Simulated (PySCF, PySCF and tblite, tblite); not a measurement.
# C₅H₁₀OS: conformers and averaged spectra

Aim: find the conformers of C₅H₁₀OS (`O=S1CCCCC1`), weigh them, and average their properties.

Computed with tblite 0.8.0 (tight binding) and PySCF 2.14.0 (DFT, with response routines of our own); each step states its level. Atoms count from 0 throughout.

## Step 1: The starting structure

17 atoms, charge 0, multiplicity 1; geometry from: MMFF94s geometry.

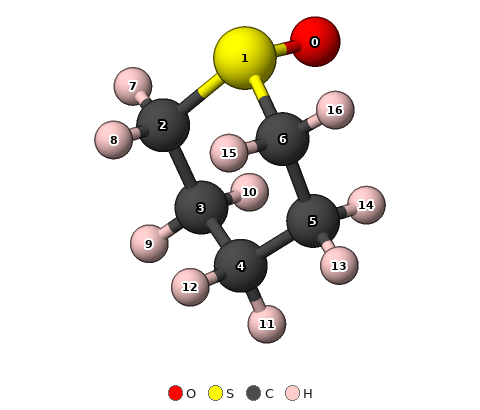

The starting geometry (oxygen red, sulfur yellow, carbon dark grey, hydrogen pink), atoms numbered.

## Step 2: GFN2-xTB relaxation, conformer 1

Job settings and geometry (Å):

```
{"job": {"xc": "GFN2-xTB", "basis": "xTB", "kind": "relax"}, "charge": 0, "multiplicity": 1}
O      1.035800     2.289300    -0.443300
S      0.942000     1.454000     0.786000
C     -0.776000     0.956100     1.042600
C     -1.372400     0.292500    -0.200000
C     -0.661200    -1.022600    -0.529100
C      0.825100    -0.819700    -0.802500
C      1.555800    -0.210700     0.388800
H     -1.341100     1.874300     1.276300
H     -0.829000     0.298400     1.914100
H     -2.435800     0.070600    -0.004900
H     -1.333300     0.961100    -1.054500
H     -1.130200    -1.464000    -1.424100
H     -0.800200    -1.739100     0.290400
H      1.285700    -1.790800    -1.038100
H      0.959400    -0.178200    -1.684500
H      1.443700    -0.840700     1.295100
H      2.624800    -0.118400     0.177800
```

Run with:

```console
$ OMP_NUM_THREADS=1 python ens_run.py task.json out
```

This one command runs the whole study; its stages follow in the order run.

Output:

```text
step      E/eV     max force
  0    -628.78935    1.702
  1    -628.85740    0.806
  2    -628.87193    0.238
  3    -628.87619    0.168
  4    -628.87948    0.182
  5    -628.88216    0.180
  6    -628.88393    0.114
  7    -628.88567    0.114
  8    -628.88785    0.124
  9    -628.89051    0.178
 10    -628.89314    0.165
 11    -628.89545    0.108
 12    -628.89757    0.122
 13    -628.89952    0.100
 14    -628.90102    0.105
 15    -628.90197    0.070
 16    -628.90267    0.063
 17    -628.90334    0.066
 18    -628.90385    0.057
 19    -628.90412    0.035
 20    -628.90412    0.035
 21    -628.90420    0.028
 22    -628.90438    0.025
 23    -628.90442    0.022
 24    -628.90454    0.019
 25    -628.90460    0.024
 26    -628.90468    0.026
 27    -628.90473    0.021
 28    -628.90479    0.018
 29    -628.90483    0.016
 30    -628.90488    0.018
 31    -628.90491    0.014
 32    -628.90493    0.012
 33    -628.90494    0.008
 34    -628.90496    0.009
 35    -628.90497    0.008
 36    -628.90498    0.009
 37    -628.90499    0.008
 38    -628.90499    0.007
 39    -628.90500    0.007
 40    -628.90501    0.009
 41    -628.90502    0.009
 42    -628.90503    0.009
 43    -628.90504    0.006
 44    -628.90505    0.007
 45    -628.90506    0.007
 46    -628.90506    0.005
 47    -628.90507    0.005
 48    -628.90507    0.004
```

Relaxing gained 0.116 eV and moved the atoms by 0.07 Å on average (rms).

**GFN2-xTB relaxation, conformer 2**

Job settings and geometry (Å):

```
{"job": {"xc": "GFN2-xTB", "basis": "xTB", "kind": "relax"}, "charge": 0, "multiplicity": 1}
O      1.041300     2.872600     0.465300
S      0.582600     1.509400     0.872700
C     -0.998900     1.175800     0.076700
C     -1.425900    -0.263800     0.255700
C     -0.465200    -1.249100    -0.407100
C      0.967900    -1.104700     0.084300
C      1.519700     0.305000    -0.117200
H     -0.919900     1.441000    -0.983500
H     -1.739600     1.844400     0.531400
H     -1.495700    -0.509700     1.337900
H     -2.430800    -0.415500    -0.157100
H     -0.493400    -1.092900    -1.498300
H     -0.812200    -2.271800    -0.226100
H      1.022700    -1.381000     1.145200
H      1.605000    -1.806500    -0.451800
H      2.560000     0.353000     0.224100
H      1.475500     0.606000    -1.162000
```

Output:

```text
step      E/eV     max force
  0    -628.78086    1.850
  1    -628.84491    0.872
  2    -628.85629    0.267
  3    -628.86054    0.181
  4    -628.86266    0.154
  5    -628.86582    0.188
  6    -628.86745    0.132
  7    -628.86844    0.063
  8    -628.86903    0.059
  9    -628.86964    0.071
 10    -628.87027    0.082
 11    -628.87089    0.068
 12    -628.87148    0.063
 13    -628.87203    0.064
 14    -628.87256    0.067
 15    -628.87310    0.055
 16    -628.87363    0.066
 17    -628.87413    0.047
 18    -628.87452    0.046
 19    -628.87482    0.039
 20    -628.87482    0.039
 21    -628.87493    0.028
 22    -628.87511    0.017
 23    -628.87514    0.017
 24    -628.87520    0.012
 25    -628.87522    0.011
 26    -628.87523    0.010
 27    -628.87525    0.011
 28    -628.87527    0.010
 29    -628.87528    0.009
 30    -628.87528    0.009
 31    -628.87529    0.011
 32    -628.87531    0.016
 33    -628.87533    0.015
 34    -628.87534    0.009
 35    -628.87535    0.012
 36    -628.87536    0.013
 37    -628.87538    0.014
 38    -628.87540    0.013
 39    -628.87541    0.007
 40    -628.87541    0.005
 41    -628.87542    0.005
 42    -628.87542    0.005
 43    -628.87542    0.006
 44    -628.87543    0.005
 45    -628.87543    0.005
 46    -628.87543    0.007
 47    -628.87544    0.007
 48    -628.87544    0.004
```

Hardware: 1 thread of Arm Neoverse V1, shared host.

Relaxing gained 0.095 eV and moved the atoms by 0.05 Å on average (rms).

## Step 3: GFN2-xTB relaxation, conformer 3

Job settings and geometry (Å):

```
{"job": {"xc": "GFN2-xTB", "basis": "xTB", "kind": "relax"}, "charge": 0, "multiplicity": 1}
O      1.454000     2.436500     0.612500
S      1.030600     1.539800    -0.521400
C      1.560700    -0.156800    -0.056800
C      0.568500    -1.195400    -0.552800
C     -0.754600    -1.147500     0.229600
C     -1.168900     0.268700     0.630900
C     -0.766800     1.305300    -0.408400
H      1.678100    -0.196000     1.031700
H      2.540500    -0.314200    -0.511300
H      0.373900    -1.074700    -1.612700
H      1.000400    -2.204300    -0.427200
H     -0.690300    -1.769300     1.125900
H     -1.543000    -1.592600    -0.389800
H     -2.245200     0.291100     0.782300
H     -0.714400     0.525100     1.604200
H     -1.128500     1.016300    -1.386600
H     -1.202200     2.280100    -0.160100
```

Output:

```text
step      E/eV     max force
  0    -628.62584    2.159
  1    -628.69835    0.872
  2    -628.70901    0.246
  3    -628.71307    0.165
  4    -628.71500    0.134
  5    -628.71767    0.193
  6    -628.71959    0.153
  7    -628.72106    0.090
  8    -628.72219    0.074
  9    -628.72332    0.102
 10    -628.72435    0.115
 11    -628.72531    0.083
 12    -628.72631    0.082
 13    -628.72739    0.084
 14    -628.72838    0.093
 15    -628.72916    0.078
 16    -628.72980    0.062
 17    -628.73041    0.058
 18    -628.73098    0.068
 19    -628.73148    0.066
 20    -628.73192    0.047
 21    -628.73235    0.053
 22    -628.73272    0.049
 23    -628.73296    0.033
 24    -628.73296    0.033
 25    -628.73305    0.026
 26    -628.73323    0.022
 27    -628.73327    0.021
 28    -628.73338    0.024
 29    -628.73343    0.024
 30    -628.73349    0.022
 31    -628.73354    0.023
 32    -628.73360    0.017
 33    -628.73365    0.018
 34    -628.73369    0.014
 35    -628.73372    0.019
 36    -628.73375    0.015
 37    -628.73377    0.012
 38    -628.73380    0.011
 39    -628.73382    0.017
 40    -628.73384    0.015
 41    -628.73386    0.011
 42    -628.73388    0.012
 43    -628.73390    0.013
 44    -628.73392    0.016
 45    -628.73395    0.018
 46    -628.73399    0.018
 47    -628.73405    0.019
 48    -628.73409    0.018
 49    -628.73412    0.013
 50    -628.73414    0.012
 51    -628.73416    0.012
 52    -628.73418    0.015
 53    -628.73420    0.016
 54    -628.73421    0.009
 55    -628.73422    0.009
 56    -628.73424    0.010
 57    -628.73425    0.015
 58    -628.73427    0.012
 59    -628.73428    0.008
 60    -628.73429    0.008
 61    -628.73430    0.011
 62    -628.73431    0.012
 63    -628.73432    0.008
 64    -628.73433    0.008
 65    -628.73434    0.009
 66    -628.73436    0.011
 67    -628.73437    0.011
 68    -628.73438    0.007
 69    -628.73439    0.007
 70    -628.73439    0.007
 71    -628.73440    0.007
 72    -628.73441    0.006
 73    -628.73441    0.006
 74    -628.73442    0.007
 75    -628.73442    0.006
 76    -628.73443    0.004
```

Relaxing gained 0.109 eV and moved the atoms by 0.07 Å on average (rms).

## Step 4: DFT optimisation, start 1: PBE0-D3(BJ)/def2-SVP

Job settings and geometry (Å):

```
{"job": {"kind": "geom", "xc": "PBE0", "basis": "def2-SVP", "d3": "d3bj", "grid": 1, "maxiter": 40}, "charge": 0, "multiplicity": 1}
O      0.944710     2.174944    -0.531800
S      0.950805     1.477499     0.755612
C     -0.801147     0.941818     1.050357
C     -1.360776     0.290453    -0.197553
C     -0.658384    -1.027510    -0.512496
C      0.823644    -0.806252    -0.802455
C      1.553172    -0.240594     0.398495
H     -1.354327     1.844960     1.305711
H     -0.786074     0.271990     1.907837
H     -2.433639     0.121799    -0.075733
H     -1.219321     0.984011    -1.030777
H     -1.130317    -1.486900    -1.382997
H     -0.770923    -1.716181     0.329897
H      1.288663    -1.747166    -1.106771
H      0.928887    -0.094451    -1.625549
H      1.396493    -0.824515     1.303234
H      2.621536    -0.151875     0.205078
```

Output:

```text
step      E/eV     max force
  0    -18208.87351   2.4369
  1    -18208.96913   0.2503
  2    -18208.97152   0.0558
  3    -18208.97157   0.0094
```

Wall time 46 s (1 thread of Arm Neoverse V1, shared host); peak memory 0.62 GiB.

Relaxing gained 0.098 eV and moved the atoms by 0.05 Å on average (rms).

## Step 5: DFT optimisation, start 2: PBE0-D3(BJ)/def2-SVP

Job settings and geometry (Å):

```
{"job": {"kind": "geom", "xc": "PBE0", "basis": "def2-SVP", "d3": "d3bj", "grid": 1, "maxiter": 40}, "charge": 0, "multiplicity": 1}
O      1.016638     2.828965     0.449703
S      0.590142     1.505412     0.907542
C     -1.024321     1.170583     0.064014
C     -1.419496    -0.278430     0.272166
C     -0.462031    -1.233810    -0.435929
C      0.963063    -1.107735     0.096968
C      1.524825     0.283243    -0.123518
H     -0.906791     1.425628    -0.988237
H     -1.747286     1.851452     0.512460
H     -1.424243    -0.495129     1.343162
H     -2.433733    -0.437359    -0.102951
H     -0.467898    -1.023637    -1.508160
H     -0.808977    -2.259510    -0.297557
H      0.972676    -1.329663     1.166848
H      1.601931    -1.842191    -0.399955
H      2.564513     0.350480     0.195465
H      1.453988     0.603734    -1.161931
```

Output:

```text
step      E/eV     max force
  0    -18208.75239   2.1956
  1    -18208.86367   0.2953
  2    -18208.86683   0.0822
  3    -18208.86736   0.0172
```

It took 46 s on 1 thread of Arm Neoverse V1, shared host; peak memory 0.61 GiB.

Relaxing gained 0.115 eV and moved the atoms by 0.05 Å on average (rms).

## Step 6: DFT optimisation, start 3: PBE0-D3(BJ)/def2-SVP

Job settings and geometry (Å):

```
{"job": {"kind": "geom", "xc": "PBE0", "basis": "def2-SVP", "d3": "d3bj", "grid": 1, "maxiter": 40}, "charge": 0, "multiplicity": 1}
O      1.346146     2.357691     0.708737
S      1.049683     1.565870    -0.487345
C      1.547495    -0.173955    -0.045320
C      0.550890    -1.193760    -0.557113
C     -0.759857    -1.147400     0.236405
C     -1.137410     0.280820     0.640997
C     -0.786537     1.274780    -0.445288
H      1.650319    -0.199694     1.038026
H      2.528984    -0.316967    -0.496238
H      0.362467    -0.999315    -1.615380
H      0.980167    -2.196113    -0.487022
H     -0.665806    -1.756208     1.137483
H     -1.556970    -1.581128    -0.370724
H     -2.205561     0.326529     0.865998
H     -0.604025     0.575535     1.548171
H     -1.090970     0.939847    -1.434538
H     -1.216011     2.255498    -0.246759
```

Output:

```text
step      E/eV     max force
  0    -18208.59231   2.2643
  1    -18208.69044   0.2406
  2    -18208.69117   0.1249
  3    -18208.69278   0.0604
  4    -18208.69254   0.0230
```

Wall time 58 s (1 thread of Arm Neoverse V1, shared host); peak memory 0.62 GiB.

The energy fell by 0.100 eV, and the atoms moved 0.05 Å (root mean square).

## Step 7: Shieldings, conformer 1: PBE0/pcSseg-1

Job settings and geometry (Å):

```
{"job": {"xc": "PBE0", "basis": "pcSseg-1", "kind": "nmr", "pop": true}, "charge": 0, "multiplicity": 1}
O      0.935094     2.177805    -0.566113
S      0.942386     1.459299     0.759328
C     -0.794209     0.945753     1.053674
C     -1.373685     0.283666    -0.182831
C     -0.662550    -1.016699    -0.546644
C      0.831092    -0.823975    -0.793115
C      1.554367    -0.233354     0.403085
H     -1.320495     1.877709     1.309289
H     -0.795646     0.292170     1.942189
H     -2.449334     0.103307    -0.024832
H     -1.283757     1.001678    -1.014993
H     -1.128639    -1.448715    -1.446373
H     -0.809467    -1.755341     0.263339
H      1.303488    -1.782258    -1.063500
H      0.981596    -0.137051    -1.642569
H      1.431721    -0.825498     1.325601
H      2.631039    -0.106465     0.214555
```

Output:

```text
coarse grid: 14344 points
cycle   1  E = -669.2057516516  dE =  1.033e+00  |g| = 8.946e-01  |ddm| = 3.752e+00
cycle   2  E = -668.3528884520  dE =  8.529e-01  |g| = 2.184e+00  |ddm| = 4.548e+00
cycle   3  E = -669.3557449309  dE = -1.003e+00  |g| = 2.310e-01  |ddm| = 3.952e+00
cycle   4  E = -669.3653818430  dE = -9.637e-03  |g| = 1.309e-01  |ddm| = 3.623e-01
cycle   5  E = -669.3695443369  dE = -4.162e-03  |g| = 1.611e-02  |ddm| = 1.441e-01
cycle   6  E = -669.3696065131  dE = -6.218e-05  |g| = 2.937e-03  |ddm| = 2.264e-02
cycle   7  E = -669.3696082111  dE = -1.698e-06  |g| = 1.223e-03  |ddm| = 4.744e-03
final grid: 132720 points
cycle   8  E = -669.4255216318  dE = -2.920e-05  |g| = 1.128e-02  |ddm| = 2.914e-02
cycle   9  E = -669.4254679325  dE =  5.370e-05  |g| = 1.930e-02  |ddm| = 3.195e-02
cycle  10  E = -669.4255495320  dE = -8.160e-05  |g| = 2.966e-03  |ddm| = 2.297e-02
cycle  11  E = -669.4255512722  dE = -1.740e-06  |g| = 2.844e-04  |ddm| = 2.917e-03
cycle  12  E = -669.4255512906  dE = -1.841e-08  |g| = 7.735e-05  |ddm| = 4.071e-04
cycle  13  E = -669.4255512918  dE = -1.195e-09  |g| = 2.594e-05  |ddm| = 9.772e-05
cycle  14  E = -669.4255512920  dE = -1.614e-10  |g| = 4.811e-06  |ddm| = 2.925e-05
converged SCF energy = -669.4255512920

GIAO shielding tensors (ppm)
atom      isotropic    diamagn.    paramagn.     s11        s22        s33       span
  0 O      294.989     399.451    -104.462     98.060    295.447    491.459    393.399
  1 S      230.310    1051.600    -821.290     48.171    138.611    504.147    455.975
  2 C      134.009     253.529    -119.520    113.112    132.187    156.728     43.616
  3 C      168.585     246.899     -78.314    155.066    162.541    188.148     33.082
  4 C      156.903     246.117     -89.213    152.818    156.459    161.433      8.615
  5 C      168.573     246.894     -78.321    155.077    162.526    188.116     33.038
  6 C      134.019     253.531    -119.512    113.119    132.184    156.755     43.636
  7 H       28.800      29.610      -0.809     24.638     26.935     34.828     10.191
  8 H       29.450      30.930      -1.480     26.504     27.503     34.343      7.839
  9 H       29.936      29.257       0.679     24.248     27.655     37.905     13.657
 10 H       28.547      29.991      -1.443     24.815     27.664     33.163      8.348
 11 H       29.686      29.430       0.257     24.951     27.432     36.676     11.726
 12 H       30.154      30.452      -0.297     26.193     28.430     35.839      9.646
 13 H       29.934      29.255       0.679     24.246     27.654     37.902     13.656
 14 H       28.551      29.991      -1.440     24.826     27.658     33.170      8.344
 15 H       29.451      30.930      -1.479     26.506     27.503     34.344      7.839
 16 H       28.800      29.609      -0.809     24.638     26.936     34.826     10.188
```

It took 26 s on 1 thread of Arm Neoverse V1, shared host; peak memory 0.96 GiB.

In short: HOMO -6.49 eV, LUMO 0.98 eV; dipole 3.89 D.

## Step 8: Single-point energy, conformer 1: PBE0/def2-TZVP

The job, as its differences from that of step 7:

```diff
@@ -1,2 +1,2 @@
-{"job": {"xc": "PBE0", "basis": "pcSseg-1", "kind": "nmr", "pop": true}, "charge": 0, "multiplicity": 1}
+{"job": {"xc": "PBE0", "basis": "def2-TZVP", "kind": "sp"}, "charge": 0, "multiplicity": 1}
 O      0.935094     2.177805    -0.566113
```

Output:

```text
coarse grid: 14344 points
cycle   1  E = -669.4543159631  dE =  9.972e-01  |g| = 9.040e-01  |ddm| = 3.132e+00
cycle   2  E = -668.5889163453  dE =  8.654e-01  |g| = 2.213e+00  |ddm| = 4.707e+00
cycle   3  E = -669.6071831503  dE = -1.018e+00  |g| = 2.288e-01  |ddm| = 4.159e+00
cycle   4  E = -669.6159899858  dE = -8.807e-03  |g| = 1.361e-01  |ddm| = 3.091e-01
cycle   5  E = -669.6203985224  dE = -4.409e-03  |g| = 2.012e-02  |ddm| = 1.447e-01
cycle   6  E = -669.6204960143  dE = -9.749e-05  |g| = 3.458e-03  |ddm| = 3.175e-02
cycle   7  E = -669.6204983774  dE = -2.363e-06  |g| = 1.299e-03  |ddm| = 5.942e-03
final grid: 132720 points
cycle   8  E = -669.6102128449  dE = -7.730e-05  |g| = 1.099e-02  |ddm| = 1.020e-01
cycle   9  E = -669.6101717501  dE =  4.109e-05  |g| = 1.727e-02  |ddm| = 2.517e-02
cycle  10  E = -669.6102375208  dE = -6.577e-05  |g| = 3.278e-03  |ddm| = 1.837e-02
cycle  11  E = -669.6102394483  dE = -1.928e-06  |g| = 5.959e-04  |ddm| = 3.064e-03
cycle  12  E = -669.6102395262  dE = -7.785e-08  |g| = 1.290e-04  |ddm| = 7.491e-04
cycle  13  E = -669.6102395296  dE = -3.381e-09  |g| = 3.575e-05  |ddm| = 1.679e-04
cycle  14  E = -669.6102395299  dE = -3.167e-10  |g| = 8.598e-06  |ddm| = 5.005e-05
converged SCF energy = -669.6102395299
```

It took 27 s on 1 thread of Arm Neoverse V1, shared host; peak memory 1 GiB.

Key values: HOMO -6.55 eV, LUMO 0.72 eV; dipole 3.84 D.

## Step 9: Shieldings, conformer 2: PBE0/pcSseg-1

Job settings and geometry (Å):

```
{"job": {"xc": "PBE0", "basis": "pcSseg-1", "kind": "nmr", "pop": false}, "charge": 0, "multiplicity": 1}
O      1.028373     2.876095     0.387952
S      0.594932     1.525087     0.879095
C     -1.013104     1.166965     0.086791
C     -1.428934    -0.285780     0.258578
C     -0.469514    -1.258836    -0.420179
C      0.964014    -1.118825     0.083093
C      1.516716     0.286143    -0.099761
H     -0.887061     1.460829    -0.968684
H     -1.719725     1.869712     0.553201
H     -1.492023    -0.518306     1.336407
H     -2.447635    -0.414863    -0.141338
H     -0.489040    -1.085850    -1.510474
H     -0.817488    -2.291731    -0.262809
H      1.009727    -1.388607     1.153086
H      1.621800    -1.831935    -0.439545
H      2.560044     0.380069     0.236904
H      1.461917     0.641867    -1.142229
```

Output:

```text
coarse grid: 14344 points
cycle   1  E = -669.2076651036  dE =  1.032e+00  |g| = 8.816e-01  |ddm| = 3.763e+00
cycle   2  E = -668.4597359462  dE =  7.479e-01  |g| = 2.074e+00  |ddm| = 4.491e+00
cycle   3  E = -669.3501148724  dE = -8.904e-01  |g| = 2.452e-01  |ddm| = 3.844e+00
cycle   4  E = -669.3621216867  dE = -1.201e-02  |g| = 1.188e-01  |ddm| = 3.650e-01
cycle   5  E = -669.3655486657  dE = -3.427e-03  |g| = 1.487e-02  |ddm| = 1.307e-01
cycle   6  E = -669.3656010102  dE = -5.234e-05  |g| = 4.065e-03  |ddm| = 2.425e-02
cycle   7  E = -669.3656048975  dE = -3.887e-06  |g| = 1.142e-03  |ddm| = 7.135e-03
final grid: 132720 points
cycle   8  E = -669.4227719961  dE = -3.422e-05  |g| = 1.155e-02  |ddm| = 3.175e-02
cycle   9  E = -669.4227114480  dE =  6.055e-05  |g| = 2.027e-02  |ddm| = 3.405e-02
cycle  10  E = -669.4228012345  dE = -8.979e-05  |g| = 3.041e-03  |ddm| = 2.501e-02
cycle  11  E = -669.4228030373  dE = -1.803e-06  |g| = 3.167e-04  |ddm| = 2.957e-03
cycle  12  E = -669.4228030610  dE = -2.366e-08  |g| = 7.514e-05  |ddm| = 4.956e-04
cycle  13  E = -669.4228030621  dE = -1.137e-09  |g| = 2.854e-05  |ddm| = 1.121e-04
cycle  14  E = -669.4228030623  dE = -1.921e-10  |g| = 6.052e-06  |ddm| = 3.421e-05
converged SCF energy = -669.4228030623

GIAO shielding tensors (ppm)
atom      isotropic    diamagn.    paramagn.     s11        s22        s33       span
  0 O      256.687     394.790    -138.103     87.279    272.133    410.649    323.370
  1 S      195.018    1051.584    -856.566      8.605     81.811    494.638    486.033
  2 C      125.880     252.476    -126.596     95.883    124.163    157.595     61.712
  3 C      159.618     247.432     -87.814    149.975    156.149    172.730     22.755
  4 C      157.468     246.521     -89.053    152.725    157.244    162.434      9.709
  5 C      159.619     247.441     -87.823    149.982    156.150    172.724     22.743
  6 C      125.870     252.479    -126.609     95.901    124.137    157.572     61.670
  7 H       29.149      31.009      -1.860     26.749     27.951     32.745      5.996
  8 H       28.352      29.735      -1.383     24.898     27.086     33.070      8.172
  9 H       29.899      29.673       0.227     26.127     28.138     35.434      9.307
 10 H       29.459      28.842       0.618     24.006     27.400     36.973     12.967
 11 H       30.136      30.394      -0.257     26.601     27.930     35.878      9.276
 12 H       29.830      29.220       0.610     25.170     27.549     36.773     11.603
 13 H       29.901      29.675       0.225     26.132     28.137     35.433      9.302
 14 H       29.460      28.846       0.614     24.006     27.399     36.974     12.968
 15 H       28.352      29.737      -1.385     24.899     27.086     33.072      8.173
 16 H       29.150      31.011      -1.861     26.749     27.953     32.747      5.997
```

It took 24 s on 1 thread of Arm Neoverse V1, shared host; peak memory 0.92 GiB.

Key values: HOMO -6.43 eV, LUMO 0.72 eV; dipole 4.65 D.

(Continued in part 2 of 4.)
